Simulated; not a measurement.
# HfN/SiC/NbN, plane by plane

A film of SiC between HfN and NbN, with empty space beyond the electrodes. The picture shows the structure after relaxing the atoms with PBE.

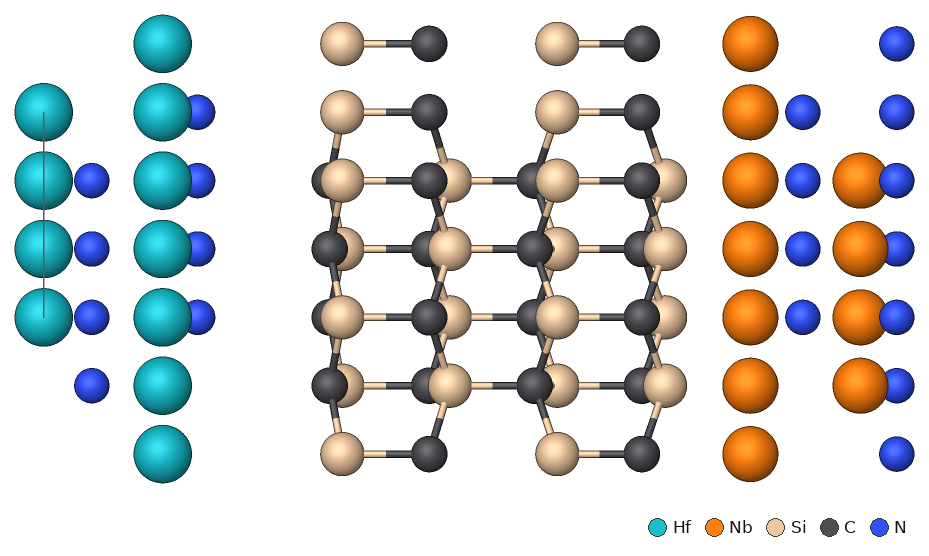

SiC has the wurtzite structure here. Left to right the picture shows four planes of HfN, eight planes that each hold Si or C, and four planes of NbN. From its first to its last plane the SiC film measures 7.85 Å. Next to it the electrodes' nearest planes stand 3.09 Å away on the left and 2.00 Å on the right. To share one net in the plane, the materials are stretched (+) or compressed (−) along the interface: SiC by +3.7 % and NbN by +2.5 %.

| plane | atoms | distance to the next (Å) |
| --- | --- | --- |
| 1 | 1 Hf | 1.13 |
| 2 | 1 N | 1.66 |
| 3 | 1 Hf | 0.82 |
| 4 | 1 N | 3.09 |
| 5 | 1 C | 0.30 |
| 6 | 1 Si | 2.04 |
| 7 | 1 C | 0.48 |
| 8 | 1 Si | 1.98 |
| 9 | 1 C | 0.53 |
| 10 | 1 Si | 1.98 |
| 11 | 1 C | 0.54 |
| 12 | 1 Si | 2.00 |
| 13 | 1 Nb | 1.23 |
| 14 | 1 N | 1.35 |
| 15 | 1 Nb | 0.85 |
| 16 | 1 N |  |

Run time: 34 s on 8 threads of Arm Neoverse V2, shared host (relaxation of atoms, PBE, HfNbSi2C2N2, 16 atoms, k-mesh 8×8×1, cutoff 420 eV).
